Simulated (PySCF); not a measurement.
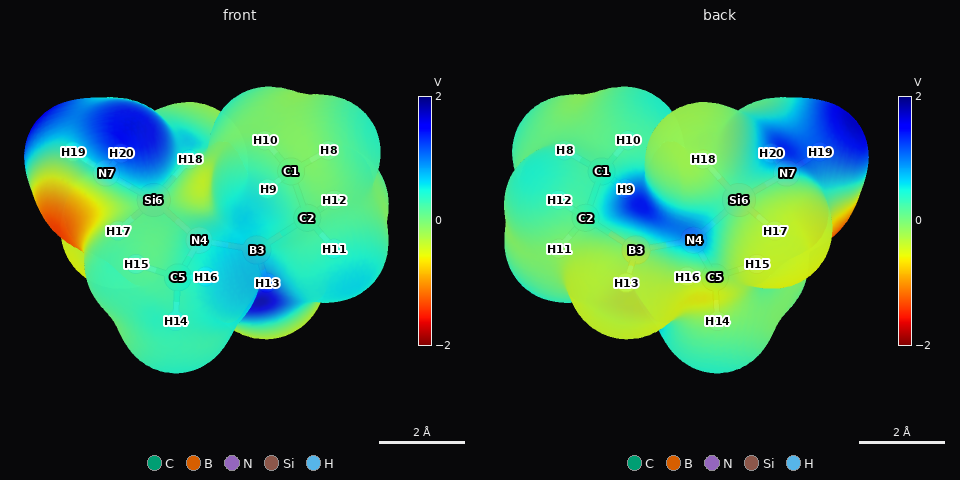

C$_{3}$H$_{13}$BN$_{2}$Si (SMILES CCBN(C)[SiH2]N). The molecular electrostatic potential painted on the density surface at 0.002 e/bohr³, seen from the front and from behind; the colour scale runs from red (negative) to blue (positive).

Geometry: GFN2-xTB.

All numbers below come from CAM-B3LYP/pcSseg-1, SCF density, in a methanol solvent model, non-relativistic in PySCF.

```xyz
20

C     2.2057    0.5638    0.1920
C     1.9506   -0.5582   -0.8144
B     0.4432   -1.0073   -0.9894
N    -0.5976   -0.4904   -0.1259
C    -0.8789   -1.2759    1.0604
Si   -1.6937    0.7207   -0.6481
N    -2.1652    1.5547    0.7898
H     3.2598    0.8374    0.2180
H     1.9073    0.2571    1.1915
H     1.6257    1.4438   -0.0764
H     2.5442   -1.4351   -0.5335
H     2.3438   -0.2570   -1.7906
H     0.1755   -1.7825   -1.8393
H    -1.2889   -2.2594    0.8004
H    -1.6007   -0.7532    1.6829
H     0.0371   -1.4372    1.6360
H    -2.9709    0.2405   -1.2008
H    -0.9622    1.4966   -1.6619
H    -2.8956    2.2421    0.7102
H    -1.4393    1.8993    1.3991
```

> Describe the electrostatic potential map.

The most negative region (about −1.3 V) lies over N7, the most positive (about +1.6 V) over B3, H19 and H20. N7 is a likely acceptor of a hydrogen bond.

> How polar is the molecule by this calculation?

Its dipole moment is 1.59 D.

Timing: the CAM-B3LYP/pcSseg-1 NMR shielding run behind this (20 atoms in its input) took 24 s of wall time on one thread of AMD EPYC 9R45, with a peak memory of 1.1 GiB. The host was shared with other jobs, which can slow a run.
